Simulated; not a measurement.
# Slab bands of 1T-HfTe2, 2 layers

Aim: the slab bands of 1T-HfTe2, 2 layers, with their weight on the outer layers.

Main program and level: unnamed code; plane-wave DFT, LDA, built-in PAW, in the first sound run; inputs show where later runs differ.

**1. Starting point**

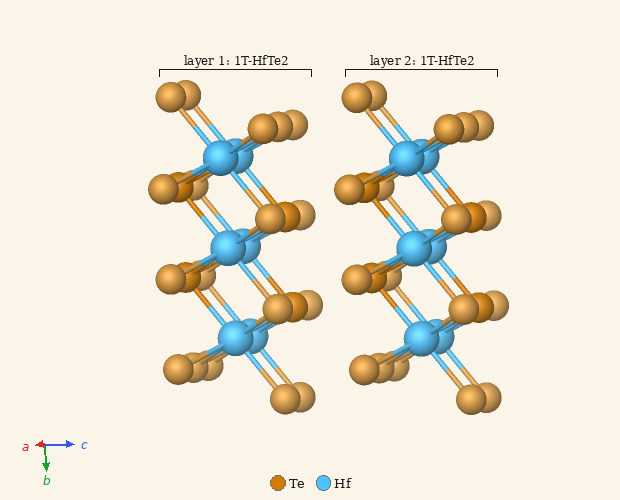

The cell as given, from the side, with the c axis across the page (tellurium orange, hafnium blue). 1×2×1 cells are drawn. Some periodic images of atoms are drawn too.

The cell holds 6 atoms: 4 Te and 2 Hf. Cell: a = 3.970 Å, b = 3.970 Å, c = 28.886 Å, α = 90.0°, β = 90.0°, γ = 120.0°. Regions: layer 1: 1T-HfTe2, 3 atoms (2 Te and 1 Hf); layer 2: 1T-HfTe2, 3 atoms (2 Te and 1 Hf). Vacuum lies along c.

**2. Relaxation**

The structure is relaxed first, because levels and dipoles at a surface follow the positions of the outer atoms.

input.yaml

```yaml
crystal:
  lattice:
    - [3.97, 0.0, 0.0]
    - [-1.985, 3.438120853, 0.0]
    - [0.0, 0.0, 28.8862946599]
  atoms:
    - { symbol: Te, position: [0.6666666667, 0.3333333333, 0.3115664403] }
    - { symbol: Hf, position: [0.0, 0.0, 0.3772229631] }
    - { symbol: Te, position: [0.3333333333, 0.6666666667, 0.4428794859] }
    - { symbol: Te, position: [0.6666666667, 0.3333333333, 0.5571205141] }
    - { symbol: Hf, position: [0.0, 0.0, 0.6227770369] }
    - { symbol: Te, position: [0.3333333333, 0.6666666667, 0.6884335597] }
kpoints:
  mp_grid: { grid: [12, 12, 1] }
hamiltonian:
  xc: lda
scf:
  occupations: { method: fermi_dirac, width: 0.1 }
  convergence: { dr2_threshold: 1.0e-08 }
efield:
  axis: 3
  dipole_correction: true
  ramp_position: 0.97
  ramp_width: 0.06
relax:
  f_tol: 0.01
  max_steps: 60
output:
  write_potential: true
  write_density: true
  volumetric_format: npy
```

Run with:

```console
$ dft run input.yaml --threads 4 --pin off --max-ram 6144MiB --backend cpu --events-out ev --progress --plain --runs-dir out
```

Numbers of over 12 decimals in the logs are rounded to 6 here.

The log of the run:

```text
Engine: dft, aarch64-unknown-linux-gnu
Pseudopotentials: kind: paw
Pseudopotential: Te, paw, valence charge 16, recommended cutoff 420 eV (normal), Te.paw
Pseudopotential: Hf, paw, valence charge 26, recommended cutoff 420 eV (normal), Hf.paw
Functional definition: SPW92
  exchange = slater_x
  correlation = pw_c
Crystal: 6 atoms, lattice volume = 394.279 Å³
Basis set: ecut = 420 eV, 7777 PW (Γ)
Bands: 70, of which v1, the nominal top of the filled ones, is band 58 counted from 1 (57 counted from 0)
Symmetry: 6 space group operations
k-points: 19 of 144 (time reversal used)
Non-local potential: Te, projectors of the file, l = 0: 2, l = 1: 2, l = 2: 2, l = 3: 2
Non-local potential: Hf, projectors of the file, l = 0: 3, l = 1: 2, l = 2: 2, l = 3: 3
PAW form: soft (Blöchl's): semilocal exchange-correlation on the pseudo side does not see the compensation charge
PAW frozen core: Te, regenerated for the run's functional, and the local potential with it (the file was generated under x = pbe(κ = 0.804, μ = 0.219515), c = pbe(β = 0.066725))
PAW frozen core: Hf, regenerated for the run's functional, and the local potential with it (the file was generated under x = pbe(κ = 0.804, μ = 0.219515), c = pbe(β = 0.066725))
PAW one-centre angular grid: Te, 590 points (default); XC on 64 Gauss nodes
PAW one-centre angular grid: Hf, 590 points (default); XC on 64 Gauss nodes
Initial density: superposition of atomic densities (neutral atoms: chi_scale 0, normalization atom), corrected by the library's trained network
Initial wavefunctions: pseudopotential atomic-orbital guess
Functional: x = slater, c = lda
SCF iter   1: F=—  HF=-58266.482623 eV  |F-HF|=—  |Δ(HF+E_count)|=         —  Δρ=3.26e-3  dr2=3.61e-2  ethr=1.77e-3  p=0.000 e·Å  D=1.14e-13 V/Å  ΔV_dip=-0.00 eV  dr2_dipole=2.00e-7  V_vac-E_F(+/−)=5.04/5.04 eV  ⟨swp⟩=8.5  Hψ=5242  notcnv=0  defer=3
efield: sawtooth ramp at fractional position 0.9700 (set: `efield.ramp_position`, or a place that a band, a saddle search or an elastic batch's reference lends), width 0.0600; the density the first Hamiltonian is built on has a dipole p = 0.000 e·Å; the dipole correction subtracts the counter field D = 1.14e-13 V/Å, which shifts the + side's vacuum level by -0.00 eV against the − side's; the planar-averaged density in the ramp window peaks in size at 1.8e-6 e/Å³
preconditioner: auto → LDOS  [metal: Δε(μ)=0.049 eV  Ē_g=11.217 eV  σ=0.100 eV  W_gap=0.12  n_scr=86 (ndim 8)  ℏωp=14.5 eV  f_vac=0.513  D(μ)=1.63/eV (n_scr^D=6)  β→1.0]
SCF iter   2: F=—  HF=-58266.480202 eV  |F-HF|=—  |Δ(HF+E_count)|=   2.42e-3  Δρ=1.56e-3  dr2=2.20e-2  ethr=3.11e-5  p=-0.000 e·Å  D=-4.96e-5 V/Å  ΔV_dip=0.00 eV  dr2_dipole=7.45e-7  V_vac-E_F(+/−)=4.99/4.99 eV  ⟨swp⟩=2.0  Hψ=2792  notcnv=0  defer=24
SCF iter   3: F=—  HF=-58266.474484 eV  |F-HF|=—  |Δ(HF+E_count)|=   5.72e-3  Δρ=6.29e-4  dr2=5.96e-3  ethr=1.90e-5  p=0.000 e·Å  D=1.57e-5 V/Å  ΔV_dip=-0.00 eV  dr2_dipole=1.41e-8  V_vac-E_F(+/−)=5.03/5.03 eV  ⟨swp⟩=2.0  Hψ=2368  notcnv=0  defer=24
SCF iter   4: F=—  HF=-58266.473402 eV  |F-HF|=—  |Δ(HF+E_count)|=   1.08e-3  Δρ=2.13e-4  dr2=2.96e-4  ethr=5.13e-6  p=0.000 e·Å  D=8.51e-7 V/Å  ΔV_dip=-0.00 eV  dr2_dipole=1.24e-9  V_vac-E_F(+/−)=5.00/5.00 eV  ⟨swp⟩=2.0  Hψ=1870  notcnv=0  defer=24
SCF iter   5: F=—  HF=-58266.473286 eV  |F-HF|=—  |Δ(HF+E_count)|=   1.16e-4  Δρ=4.92e-5  dr2=1.77e-5  ethr=2.55e-7  p=-0.000 e·Å  D=-4.81e-8 V/Å  ΔV_dip=0.00 eV  dr2_dipole=3.90e-11  V_vac-E_F(+/−)=5.01/5.01 eV  ⟨swp⟩=2.0  Hψ=2369  notcnv=0  defer=24
SCF iter   6: F=—  HF=-58266.473284 eV  |F-HF|=—  |Δ(HF+E_count)|=   2.24e-6  Δρ=1.61e-5  dr2=7.92e-7  ethr=1.53e-8  p=-0.000 e·Å  D=-4.47e-8 V/Å  ΔV_dip=0.00 eV  dr2_dipole=4.24e-12  V_vac-E_F(+/−)=5.01/5.01 eV  ⟨swp⟩=2.9  Hψ=2523  notcnv=0  defer=24
SCF iter   7: F=—  HF=-58266.473230 eV  |F-HF|=—  |Δ(HF+E_count)|=   5.36e-5  Δρ=4.72e-6  dr2=4.63e-8  ethr=6.83e-10  p=-0.000 e·Å  D=-1.42e-7 V/Å  ΔV_dip=0.00 eV  dr2_dipole=1.80e-15  V_vac-E_F(+/−)=5.01/5.01 eV  ⟨swp⟩=2.0  Hψ=2423  notcnv=0  defer=20
SCF iter   8: F=-58266.473230 eV  HF=-58266.473230 eV  |F-HF|=5.82e-10  |Δ(HF+E_count)|=   6.44e-8  Δρ=9.36e-7  dr2=4.99e-9  ethr=8.62e-12  p=0.000 e·Å  D=6.09e-8 V/Å  ΔV_dip=-0.00 eV  dr2_dipole=7.70e-13  V_vac-E_F(+/−)=5.01/5.01 eV  ⟨swp⟩=9.0  Hψ=8129  notcnv=0
SCF 1 converged in 8 iterations: F = -58266.473230 eV  dr2 = 4.99e-9
  greatest PAW one-centre occupation: 0.999 electrons in one spin orbital (limit 2), on the Te atom at site 5 (counted from 0), in its partial waves of l = 2
relax step   1: F+E_penalty+E_count = -58266.47323022 eV  Δ(F+E_penalty+E_count) = +0.000e0 eV  max|allowed force component| = 1.493e0 eV/Å  Δτ_max = 0.0000 Å  (8 SCF iters, accepted)
Initial density: handed on by an earlier stage of this run
Initial wavefunctions: those handed on with the density
iter 1 solved again at ethr=3.27e-4 eV; its pass at ethr=3.10e-3 eV (dr2=3.79e-1 eV) is discarded
SCF iter   1: F=—  HF=-58267.076896 eV  |F-HF|=—  |Δ(HF+E_count)|=         —  Δρ=5.69e-3  dr2=3.85e-1  ethr=3.27e-4  p=0.000 e·Å  D=6.09e-8 V/Å  ΔV_dip=-0.00 eV  dr2_dipole=1.53e-12  V_vac-E_F(+/−)=5.17/5.17 eV  ⟨swp⟩=1.2  Hψ=4698  notcnv=0  defer=25
efield: sawtooth ramp at fractional position 0.9700 (set: `efield.ramp_position`, or a place that a band, a saddle search or an elastic batch's reference lends), width 0.0600; the density the first Hamiltonian is built on has a dipole p = 0.000 e·Å; the dipole correction subtracts the counter field D = 6.09e-8 V/Å, which shifts the + side's vacuum level by -0.00 eV against the − side's; the planar-averaged density in the ramp window peaks in size at 9.6e-7 e/Å³
preconditioner: auto → LDOS  [metal: Δε(μ)=0.025 eV  Ē_g=11.435 eV  σ=0.100 eV  W_gap=0.06  n_scr=86 (ndim 8)  ℏωp=14.5 eV  f_vac=0.529  D(μ)=1.45/eV (n_scr^D=6)  β→1.0]
SCF iter   2: F=—  HF=-58267.134831 eV  |F-HF|=—  |Δ(HF+E_count)|=   5.79e-2  Δρ=5.61e-3  dr2=7.53e-1  ethr=3.27e-4  p=-0.000 e·Å  D=-2.31e-7 V/Å  ΔV_dip=0.00 eV  dr2_dipole=6.08e-12  V_vac-E_F(+/−)=4.66/4.66 eV  ⟨swp⟩=3.8  Hψ=2173  notcnv=0  defer=25
SCF iter   3: F=—  HF=-58267.009183 eV  |F-HF|=—  |Δ(HF+E_count)|=   1.26e-1  Δρ=9.14e-4  dr2=7.53e-3  ethr=3.27e-4  p=0.000 e·Å  D=2.83e-8 V/Å  ΔV_dip=-0.00 eV  dr2_dipole=7.21e-15  V_vac-E_F(+/−)=5.01/5.01 eV  ⟨swp⟩=3.0  Hψ=1902  notcnv=0  defer=28
[...]
SCF iter   7: F=—  HF=-58267.060965 eV  |F-HF|=—  |Δ(HF+E_count)|=   5.37e-5  Δρ=7.23e-6  dr2=2.18e-7  ethr=2.94e-9  p=0.000 e·Å  D=1.26e-8 V/Å  ΔV_dip=-0.00 eV  dr2_dipole=7.67e-14  V_vac-E_F(+/−)=5.08/5.08 eV  ⟨swp⟩=2.0  Hψ=2141  notcnv=0  defer=28
SCF iter   8: F=—  HF=-58267.060965 eV  |F-HF|=—  |Δ(HF+E_count)|=   1.83e-7  Δρ=2.67e-6  dr2=4.38e-8  ethr=1.88e-10  p=-0.000 e·Å  D=-1.26e-8 V/Å  ΔV_dip=0.00 eV  dr2_dipole=1.20e-14  V_vac-E_F(+/−)=5.08/5.08 eV  ⟨swp⟩=2.1  Hψ=2382  notcnv=0  defer=28
SCF iter   9: F=-58267.060966 eV  HF=-58267.060966 eV  |F-HF|=3.38e-9  |Δ(HF+E_count)|=   2.95e-8  Δρ=9.15e-7  dr2=1.80e-9  ethr=8.62e-12  p=-0.000 e·Å  D=-1.09e-9 V/Å  ΔV_dip=0.00 eV  dr2_dipole=2.03e-16  V_vac-E_F(+/−)=5.08/5.08 eV  ⟨swp⟩=9.2  Hψ=8212  notcnv=0
SCF 3 converged in 9 iterations: F = -58267.060966 eV  dr2 = 1.80e-9
relax step   3: F+E_penalty+E_count = -58267.06096552 eV  Δ(F+E_penalty+E_count) = -5.341e-2 eV  max|allowed force component| = 4.999e-2 eV/Å  Δτ_max = 0.1930 Å  (9 SCF iters, accepted)
[...]
relax step   4: F+E_penalty+E_count = -58267.06928517 eV  Δ(F+E_penalty+E_count) = -8.320e-3 eV  max|allowed force component| = 3.609e-2 eV/Å  Δτ_max = 0.0424 Å  (8 SCF iters, accepted)
[...]
relax step   5: F+E_penalty+E_count = -58267.06829302 eV  Δ(F+E_penalty+E_count) = +9.921e-4 eV  max|allowed force component| = 1.416e-1 eV/Å  Δτ_max = 0.1706 Å  (8 SCF iters, rejected (line search))
[...]
relax step   6: F+E_penalty+E_count = -58267.07872135 eV  Δ(F+E_penalty+E_count) = -9.436e-3 eV  max|allowed force component| = 1.285e-2 eV/Å  Δτ_max = 0.0853 Å  (8 SCF iters, accepted)
SCF iter   1: F=—  HF=-58267.079093 eV  |F-HF|=—  |Δ(HF+E_count)|=         —  Δρ=5.07e-4  dr2=7.14e-4  ethr=5.92e-6  p=-0.000 e·Å  D=-8.65e-9 V/Å  ΔV_dip=0.00 eV  dr2_dipole=5.47e-14  V_vac-E_F(+/−)=5.09/5.09 eV  ⟨swp⟩=3.5  Hψ=2984  notcnv=0  defer=27
efield: sawtooth ramp at fractional position 0.9700 (set: `efield.ramp_position`, or a place that a band, a saddle search or an elastic batch's reference lends), width 0.0600; the density the first Hamiltonian is built on has a dipole p = -0.000 e·Å; the dipole correction subtracts the counter field D = -8.65e-9 V/Å, which shifts the + side's vacuum level by +0.00 eV against the − side's; the planar-averaged density in the ramp window peaks in size at 2.7e-7 e/Å³
preconditioner: auto → LDOS  [metal: Δε(μ)=0.009 eV  Ē_g=11.438 eV  σ=0.100 eV  W_gap=0.02  n_scr=86 (ndim 8)  ℏωp=14.5 eV  f_vac=0.546  D(μ)=1.30/eV (n_scr^D=6)  β→1.0]
SCF iter   2: F=—  HF=-58267.079018 eV  |F-HF|=—  |Δ(HF+E_count)|=   7.47e-5  Δρ=2.31e-4  dr2=4.07e-4  ethr=6.16e-7  p=-0.000 e·Å  D=-2.70e-9 V/Å  ΔV_dip=0.00 eV  dr2_dipole=7.71e-14  V_vac-E_F(+/−)=5.08/5.08 eV  ⟨swp⟩=2.0  Hψ=2642  notcnv=0  defer=27
SCF iter   3: F=—  HF=-58267.078937 eV  |F-HF|=—  |Δ(HF+E_count)|=   8.14e-5  Δρ=6.92e-5  dr2=7.77e-5  ethr=3.51e-7  p=-0.000 e·Å  D=-1.70e-8 V/Å  ΔV_dip=0.00 eV  dr2_dipole=5.74e-14  V_vac-E_F(+/−)=5.09/5.09 eV  ⟨swp⟩=2.0  Hψ=1988  notcnv=0  defer=27
SCF iter   4: F=—  HF=-58267.078923 eV  |F-HF|=—  |Δ(HF+E_count)|=   1.39e-5  Δρ=2.57e-5  dr2=3.08e-6  ethr=6.70e-8  p=-0.000 e·Å  D=-1.51e-8 V/Å  ΔV_dip=0.00 eV  dr2_dipole=9.55e-15  V_vac-E_F(+/−)=5.09/5.09 eV  ⟨swp⟩=2.0  Hψ=1527  notcnv=0  defer=27
SCF iter   5: F=—  HF=-58267.078871 eV  |F-HF|=—  |Δ(HF+E_count)|=   5.21e-5  Δρ=5.49e-6  dr2=8.38e-8  ethr=2.65e-9  p=-0.000 e·Å  D=-1.14e-8 V/Å  ΔV_dip=0.00 eV  dr2_dipole=1.91e-14  V_vac-E_F(+/−)=5.09/5.09 eV  ⟨swp⟩=2.0  Hψ=2010  notcnv=0  defer=27
SCF iter   6: F=—  HF=-58267.078871 eV  |F-HF|=—  |Δ(HF+E_count)|=   4.23e-8  Δρ=1.91e-6  dr2=2.11e-8  ethr=8.62e-12  p=-0.000 e·Å  D=-6.46e-9 V/Å  ΔV_dip=0.00 eV  dr2_dipole=2.80e-14  V_vac-E_F(+/−)=5.09/5.09 eV  ⟨swp⟩=9.9  Hψ=9251  notcnv=0
SCF iter   7: F=-58267.078871 eV  HF=-58267.078871 eV  |F-HF|=3.38e-9  |Δ(HF+E_count)|=   1.96e-9  Δρ=6.22e-7  dr2=7.05e-10  ethr=8.62e-12  p=-0.000 e·Å  D=-9.23e-10 V/Å  ΔV_dip=0.00 eV  dr2_dipole=1.68e-15  V_vac-E_F(+/−)=5.09/5.09 eV  ⟨swp⟩=8.0  Hψ=7816  notcnv=0
SCF 7 converged in 7 iterations: F = -58267.078871 eV  dr2 = 7.05e-10
relax step   7: F+E_penalty+E_count = -58267.07887100 eV  Δ(F+E_penalty+E_count) = -1.497e-4 eV  max|allowed force component| = 5.630e-3 eV/Å  Δτ_max = 0.0123 Å  (7 SCF iters, accepted)
NSCF: frozen V_eff on 19 k-points
the band table was solved once a step of the walk had ended and its energy, with any forces and stress, was formed, with the checks that follow a solve (6177 applications of the Hamiltonian). They found nothing against the state; the energy, forces and stress were not computed again (output.eigenvalues in the input reference)
WARN: The output density's exchange-correlation potential varies sharply where the density is thin. Do not read a vacuum level from v_tot or v_xc, or from such a field of the output density. On a cell that repeats whose density bears no net charge and no dipole along the vacuum's axis use v_es (v_loc + v_h of the components); under efield.dipole_correction with no amplitude use v_es + v_field, which holds any externa [...]
SCF converged after 7 iterations
Free energy (F): -58267.078871 eV
Harris-Foulkes:  -58267.078871 eV  (|F-HF|=3.38e-9)
Internal energy: -58267.034431 eV  (E = F + TS)
E sigma→0 (E₀):  -58267.056651 eV
Entropy (-TS):   -0.044440 eV (-7.407 meV/atom)
Fermi energy:    2.254974 eV
Dipole field:    D = 0.000000 V/Å  (p = 0.000000 e·Å, saw-weighted, corrected)
Work function:   Φ+ = 5.0869 eV   Φ− = 5.0869 eV
Levels:          The Fermi level and band energies are counted from a zero that moves with the ramp; work functions are not
--- Per-component energies (eV) ---
  E_band       = -2324.538254
  E_kinetic    = 1571.915917
  E_local      = -164636.833895  (includes V_loc(G=0)·N_el)
  E_nonlocal   = -3683.740453
  E_hartree    = 82036.434657
  E_xc         = -1089.297291
  E_vxc        = -951.220189  (∫ρ·V_xc dr)
  E_paw        = -31410.656585  (= ΣΔE_a)
  E_vpaw       = 1302.471669  (= ΣTr[D̂ρ^β])
  E_aug_tail   = -0.000830  (compensation charges beyond the density's cutoff)
  E_efield     = 0.000000  (sawtooth field / dipole correction)
  E_vefield    = -0.000000  (∫n·V_field dr)
  E_ewald      = 58937.514920
  E_core_change = 7.629130  (= ΣΔE_core)
  E_smearing   = -0.044440  (= −TS)
  E_closure    = -0.000000  (closes the sum)
  Σ components = -58267.078871   (vs F -58267.078871, Δ=0.00e0)
--- Forces (eV/Å), atoms counted from 1 ---
  atom   1  Te     0.00000000     0.00000000    -0.00554780
  atom   2  Hf     0.00000000    -0.00000000     0.00039805
  atom   3  Te     0.00000000    -0.00000000     0.00562982
  atom   4  Te     0.00000000     0.00000000    -0.00562984
  atom   5  Hf    -0.00000000     0.00000000    -0.00039819
  atom   6  Te     0.00000000    -0.00000000     0.00554795
  max |Σ_I F_I| component: 1.05e-8 eV/Å
--- Band table (eV; the first three rows and the last of 19) ---
  k-point 0: bands = [... 54 lower, 2.4603, 2.4603, 2.6380, 2.6380, 3.0981, 3.0981, 3.1169, 3.1169, ... 8 higher]
  k-point 1: bands = [... 54 lower, 1.8374, 1.9314, 2.0758, 2.2476, 3.1129, 3.1575, 3.4766, 3.5163, ... 8 higher]
  k-point 2: bands = [... 54 lower, 1.1177, 1.5792, 1.7652, 1.8837, 2.9115, 2.9779, 3.9372, 3.9775, ... 8 higher]
  k-point 18: bands = [... 54 lower, -0.0217, 0.0312, 0.3092, 0.3092, 3.6101, 3.6913, 4.1761, 4.1761, ... 8 higher]
--- Relaxed structure (7 steps of the walk, 6 accepted, 0 SCFs on fresh bases) ---
  F+E_penalty+E_count = -58267.07887100 eV   max|allowed force component| = 5.630e-3 eV/Å
  atoms:
    - { symbol: Te, position: [0.666667, 0.333333, 0.329623] }
    - { symbol: Hf, position: [0, 0, 0.388807] }
    - { symbol: Te, position: [0.333333, 0.666667, 0.448042] }
    - { symbol: Te, position: [0.666667, 0.333333, 0.551958] }
    - { symbol: Hf, position: [0, 0, 0.611193] }
    - { symbol: Te, position: [0.333333, 0.666667, 0.670377] }
```

It took 2.5 min on 4 threads of Arm Neoverse N1, shared host; peak memory 1 GiB.

The steps of the relaxation:

| step | energy less that of the first step (eV) | largest force component (eV/Å) |
| --- | --- | --- |
| 1 | 0.0000 | 1.4926 |
| 2 | -0.5343 | 0.0726 |
| 3 | -0.5877 | 0.0500 |
| 4 | -0.5961 | 0.0361 |
| 5 | -0.5951 | 0.1416 |
| 6 | -0.6055 | 0.0129 |
| 7 | -0.6056 | 0.0056 |

Relaxation step 5 was tried and not accepted.

Forces are held to the 6 operations that the run works with; a distortion that breaks them can't arise in this run.

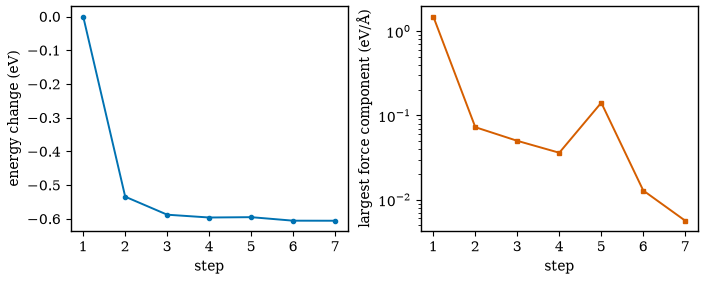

Energy and largest force along the relaxation.

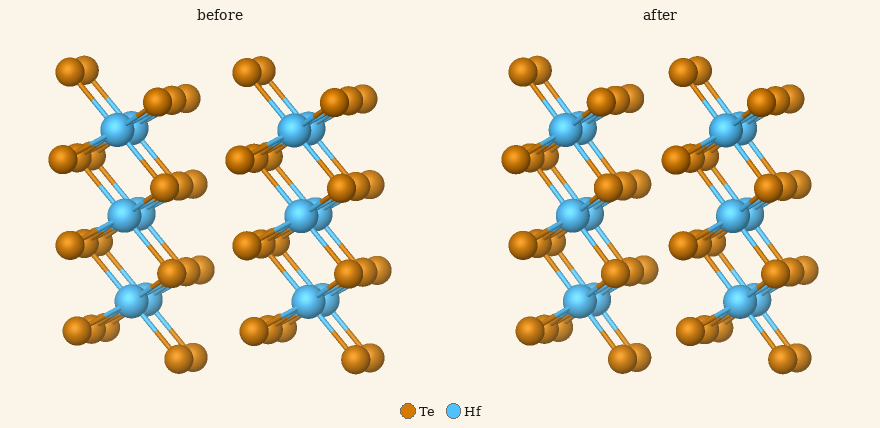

The structure before and after the relaxation, drawn at the same scale.

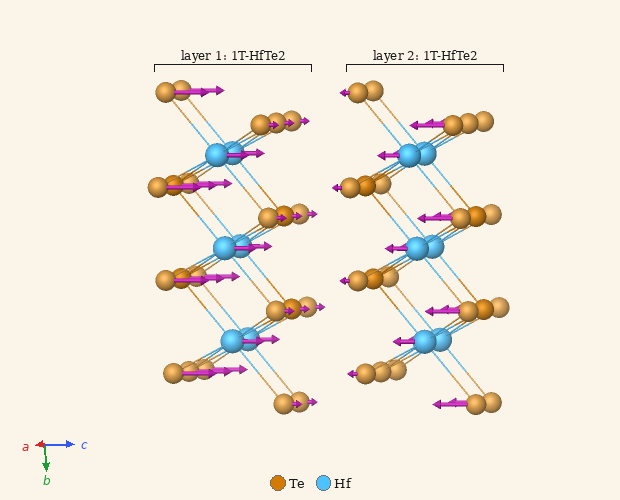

Displacements in the relaxation, exaggerated; the longest in the cell stands for 0.52 Å. 1×2×1 cells are drawn. Some periodic images of atoms are drawn too.

The atoms that moved most (Å):

| atom | dx | dy | dz | length |
| --- | --- | --- | --- | --- |
| Te6 | 0.000 | 0.000 | -0.522 | 0.522 |
| Te1 | 0.000 | 0.000 | 0.522 | 0.522 |
| Hf2 | 0.000 | 0.000 | 0.335 | 0.335 |
| Hf5 | 0.000 | 0.000 | -0.335 | 0.335 |
| Te3 | 0.000 | 0.000 | 0.149 | 0.149 |
| Te4 | 0.000 | 0.000 | -0.149 | 0.149 |

The relaxed structure:

```xyz
6
Lattice="3.9700 0.0000 0.0000 -1.9850 3.4381 0.0000 0.0000 0.0000 28.8863" Properties=species:S:1:pos:R:3
Te    1.9850    1.1460    9.5216
Hf    0.0000    0.0000   11.2312
Te    0.0000    2.2921   12.9423
Te    1.9850    1.1460   15.9440
Hf    0.0000    0.0000   17.6551
Te    0.0000    2.2921   19.3647
```

This step gave:

| Property | Result |
| --- | --- |
| energy at zero smearing | -58267.0567 eV |
| work function, upper face | 5.087 eV |

The relaxation took 7 steps and lowered the energy by 0.61 eV; the largest force on the free atoms ends at 0.0056 eV/Å.

The work function of the upper face is 5.09 eV.

(Part 1 of 3 ends here.)

[Logs are printed without paths, hosts, clocks, repeated set-up lines and the standing remarks that a program may print on its own settings, such as how far it seeks lower states.]

[Hosts, paths, dates, database ids (printed as entryN), source tags and the programs' standing remarks are cut or masked in the printed files.]

[Maps of the electrostatic potential energy from the program leave out the sawtooth potential of an applied field or a dipole correction, so their vacuum need not be flat; planar profiles and work functions include it.]
